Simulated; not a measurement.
# Calculations on CH$_{7}$Al

## 1. Relaxation

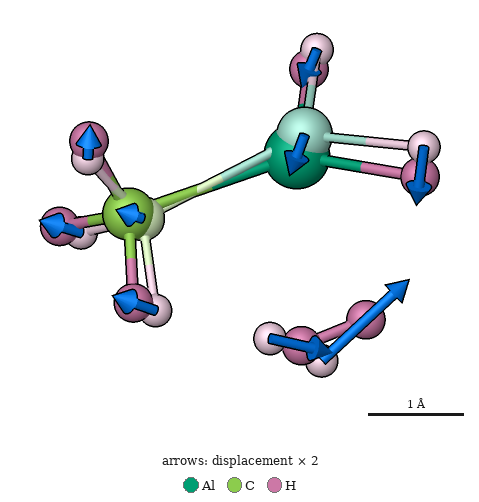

This is a relaxation of CH₇Al. The starting structure is drawn faded, the final one solid; blue arrows show the displacements, 2 times their true length. The two geometries are superimposed by the best rigid fit.

Style: ball-and-stick. Shown at a tilt.

The run was meant to prepare an end point of a later path (reaction) calculation, from a guessed geometry; whether the relaxed structure still is that end point isn't judged here.

All numbers below come from RKS PBE0/cc-pVDZ. Settings: no spin polarisation; force threshold 0.03 eV/Å; at most 50 steps.

**What did the optimiser do to the structure, and how much energy did it gain?**

An H atom moves most after the best rigid fit: 0.64 Å. By element the largest moves are H 0.64 Å, Al 0.25 Å, C 0.18 Å. Near-neighbour distances that change, for instance: Al–H 2.755 → 2.271 Å, Al–H 2.378 → 2.254 Å, H–H 0.723 → 0.770 Å. The energy falls by 0.170 eV in 6 accepted moves (8 points after the start). The largest force component goes from 1.3 to 0.013 eV/Å. The line search rejected the trial steps at points 5, 7 of the run, counted from 0. Cost: 11 s on 1 thread of Intel(R) Xeon(R) 6975P-C (Granite Rapids), on a shared host, peak memory 0.14 GiB.

Limits of the set-up: the start holds two separate molecules, 2.3 Å apart at their closest, whose relative position is a soft coordinate and is computed without a dispersion correction.

## 2. Relaxation

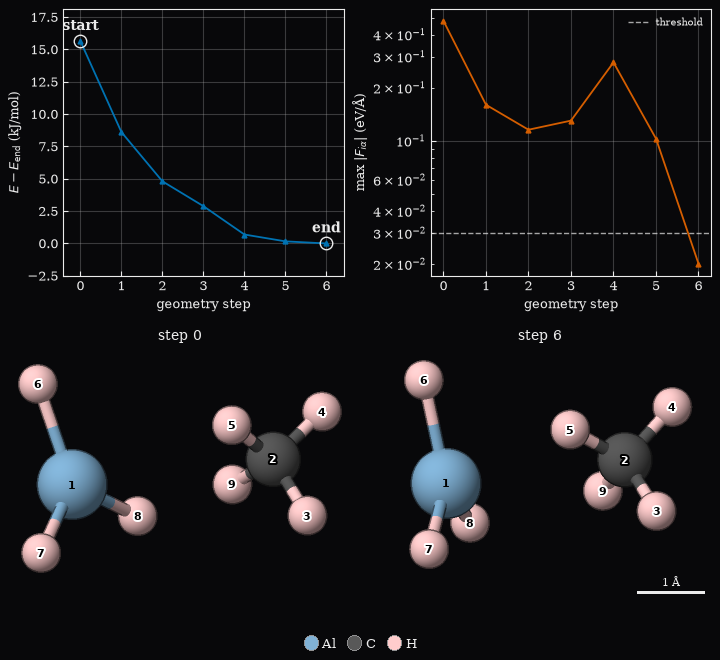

First and last geometry of a relaxation of CH$_{7}$Al, with the history of the run. The picture is a ball-and-stick view, seen at a tilt.

The run was meant to prepare an end point of a later path (reaction) calculation, from a guessed geometry; whether the relaxed structure still is that end point isn't judged here.

Computed with RKS PBE0/cc-pVDZ. Settings: no spin polarisation; force threshold 0.03 eV/Å; at most 50 steps.

Did the run converge, and what did it change?

Answer. It converged. The atom that moves furthest after the best rigid fit is H8 (0.53 Å). By element the largest moves are H 0.53 Å, Al 0.21 Å, C 0.13 Å. Near-neighbour distances that change, for instance: Al1–C2 3.165 → 2.842 Å, Al1–H8 1.570 → 1.598 Å, C2–H9 1.112 → 1.106 Å. Bond angles that change, for instance: H5–C2–H9 111.3° → 113.4°. Over 6 geometry steps the energy falls by 15.6 kJ/mol. Largest force component: 0.48 eV/Å at the start, 0.02 eV/Å at the end. The run took 8.1 s on 1 thread of Intel(R) Xeon(R) 6975P-C (Granite Rapids), on a shared host, peak memory 0.14 GiB.

## 3. Path

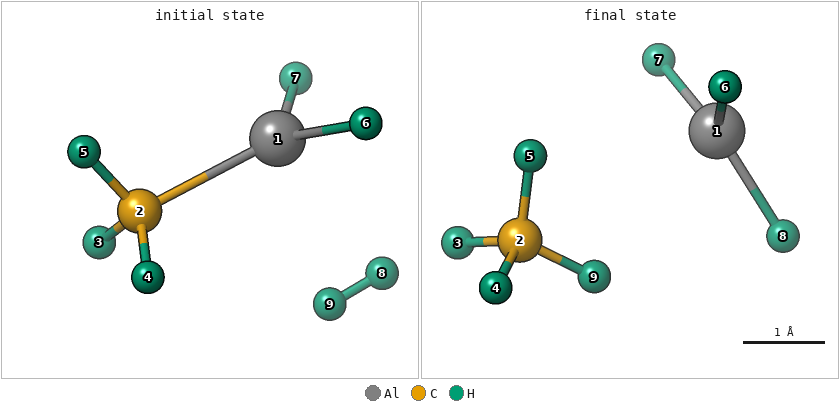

The two relaxed end points of a path for CH$_{7}$Al, made up at the start of CH5Al and H2. Style: ball-and-stick. Shown from a free direction.

Method: RKS PBE0/cc-pVDZ.

Run with 5 movable images; climbing image; force threshold 0.03 eV/Å; iteration limit 60.

Start:
```xyz
9

Al   -0.0158   -0.0287    0.3555
C     0.0275    0.2902    2.3029
H    -0.9197    0.0343    2.8047
H     0.8493   -0.2434    2.8079
H     0.1987    1.3682    2.4790
H     1.3488   -0.1992   -0.4634
H    -1.3876    0.1006   -0.4591
H    -0.2801   -2.2784    0.1973
H    -0.2494   -2.1875    0.9610
```

End:
```xyz
9

Al   -0.0739   -0.5747   -0.3184
C    -0.0274   -0.1612    2.4926
H    -0.9603    0.0865    3.0136
H     0.8010   -0.2807    3.2025
H     0.2254    0.6646    1.8087
H     1.3533    0.1134   -0.5209
H    -1.4010    0.3063   -0.4271
H    -0.1794   -2.1678   -0.2434
H    -0.1660   -1.1300    1.9781
```

### What barrier does the band find between them, and by what path?

The highest point, image 3, lies 98.3 kJ/mol above the start and 133.2 kJ/mol above the end; the end is at −34.9 kJ/mol relative to the start. Breaking: Al1–C2 (1.97 → 2.16 at the top → 2.84 Å), H8–H9 (0.77 → 1.06 at the top → 2.45 Å). Forming: Al1–H8 (2.27 → 1.76 at the top → 1.60 Å), C2–H9 (2.83 → 1.49 at the top → 1.11 Å). The band is converged. At the top, the vibrational analysis gives one imaginary mode (1322i cm⁻¹), as a transition state must have.

Energies of the converged images:

```
image  path (Å)  E (kJ/mol)
    0      0.00         0.0
    1      0.50         4.7
    2      1.00        38.0
    3      1.51        98.3
    4      2.02        15.0
    5      2.53       -28.5
    6      3.04       -34.9
```

The geometry at the top of the path:

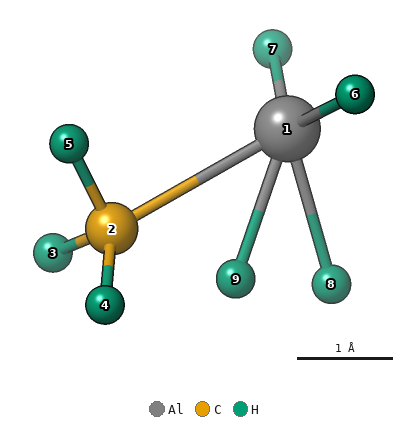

Limits of the set-up: the start holds two separate molecules, 2.3 Å apart at their closest, whose relative position is a soft coordinate and is computed without a dispersion correction.

The run took 54 s on 1 thread of Intel(R) Xeon(R) 6975P-C (Granite Rapids), with other jobs on the host, peak memory 0.14 GiB.
